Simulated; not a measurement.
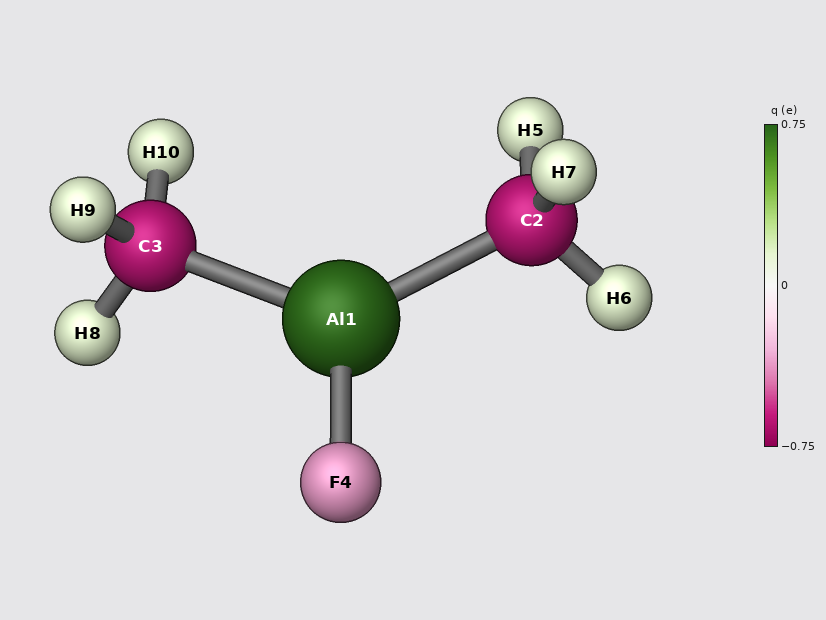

Atoms are coloured by their Mulliken charges. Computed geometry: PBE0-D4/def2-TZVP optimisation. Level of theory: RKS PBE0-D4/def2-TZVP.

Q: Which atom carries the highest charge (most positive or least negative)?

A: Al1 (0.72 e).

Q: And the lowest?

A: C2, C3 (−0.62 e).

List the Mulliken charges.

```json
{"atom": "Al1", "value (e)": "0.72"}
{"atom": "C2", "value (e)": "−0.62"}
{"atom": "C3", "value (e)": "−0.62"}
{"atom": "F4", "value (e)": "−0.36"}
{"atom": "H5", "value (e)": "0.14"}
{"atom": "H6", "value (e)": "0.15"}
{"atom": "H7", "value (e)": "0.14"}
{"atom": "H8", "value (e)": "0.15"}
{"atom": "H9", "value (e)": "0.14"}
{"atom": "H10", "value (e)": "0.14"}
```

Mulliken values depend strongly on the basis set and can even reverse the polarity of a bond.

The PBE0-D4/def2-TZVP vibrational analysis behind this (10 atoms in its input) took 41 s (wall time) on 8 threads of Arm Neoverse V1. The host was shared with other jobs. The program was a development build.
